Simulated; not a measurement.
# CH7BOSi (SMILES BOC[SiH3]): what the fields show

| atom | x (Å) | y (Å) | z (Å) |
| --- | --- | --- | --- |
| B | -0.1132 | 1.7561 | 0.7746 |
| O | 0.2786 | 0.7055 | 0.0141 |
| C | 0.3192 | -0.6366 | 0.5415 |
| Si | 2.1371 | -1.2283 | 0.6398 |
| H | -0.0860 | 2.8340 | 0.2358 |
| H | -0.4699 | 1.5862 | 1.9214 |
| H | -0.1667 | -0.6795 | 1.5355 |
| H | -0.2575 | -1.2821 | -0.1450 |
| H | 2.7699 | -1.1739 | -0.7167 |
| H | 2.8962 | -0.3412 | 1.5797 |
| H | 2.1667 | -2.6412 | 1.1492 |

The calculation used RKS PBE-D4/6-31G* in the program.

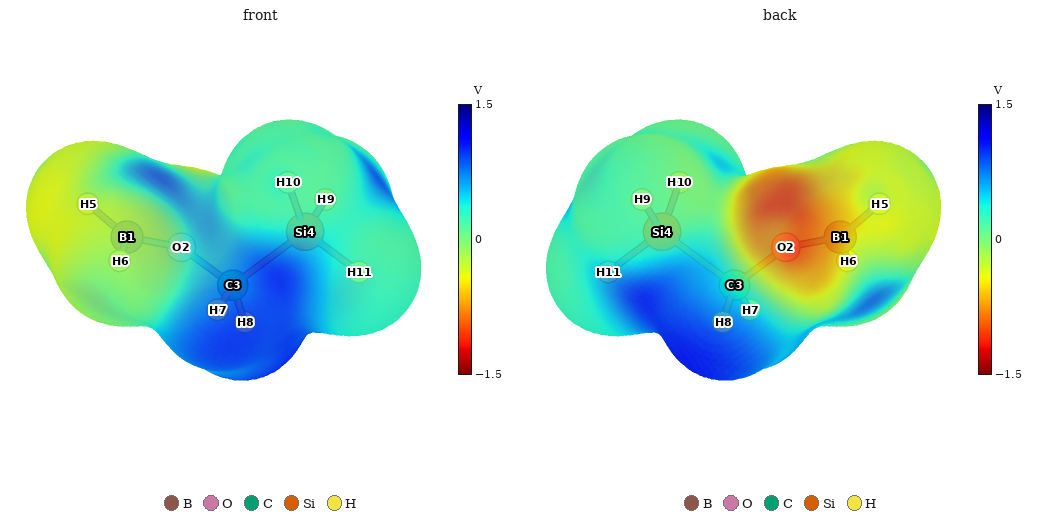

Figure 1. The electrostatic potential painted on the density surface at 0.002 e/bohr³, seen from the front and from behind; the colour scale runs from red (negative) to blue (positive).

Describe the electrostatic potential map.

The most negative region (about −1.0 V) lies over O2, the most positive (about +1.1 V) over Si4 and H8. O2 is a likely acceptor of a hydrogen bond.

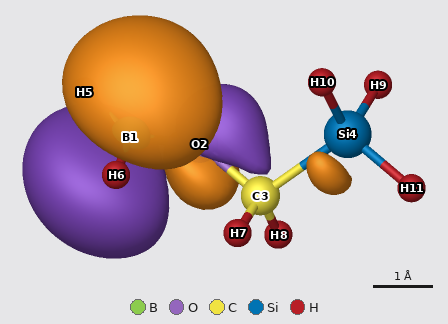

Figure 2. The LUMO at ±0.08 Å⁻³ᐟ² (orange and purple are the two phases), seen across its widest extent.

Describe this orbital and give its energy.

It lies mainly on B1 (about 60 %), O2 (about 20 %), H6 (about 5 %) and H5 (about 5 %). Its energy is −1.01 eV.

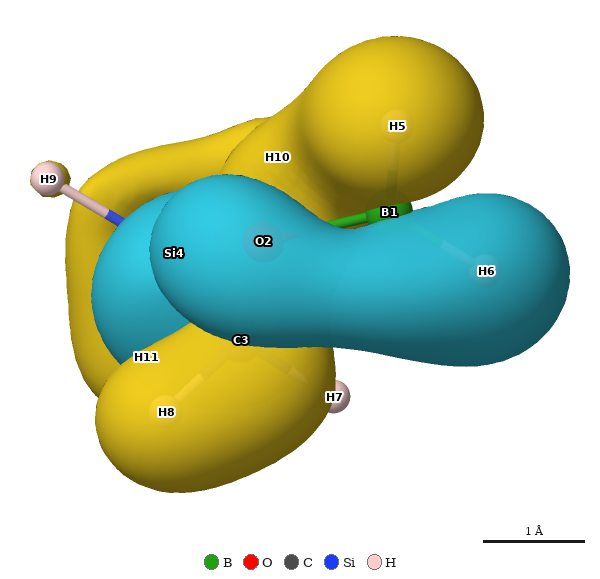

Figure 3. The HOMO−1 at ±0.08 Å⁻³ᐟ² (yellow and cyan are the two phases), seen at an oblique angle.

Describe this orbital and give its energy.

By Hirshfeld shares it lies mainly on O2 (about 30 %), C3 (about 20 %), B1 (about 15 %), Si4 (about 15 %), H6 (about 5 %) and H5 (about 5 %). Its energy is −7.06 eV.

Time and hardware: the PBE-D4/6-31G* relaxation behind this (11 atoms in its input) took 30 s of wall time on one thread (processor not recorded). Command: `dft run input.yaml --threads 1 --pin off --max-ram 2048MiB --backend cpu --events-out ev --progress --plain --runs-dir out`. The program was a development build.
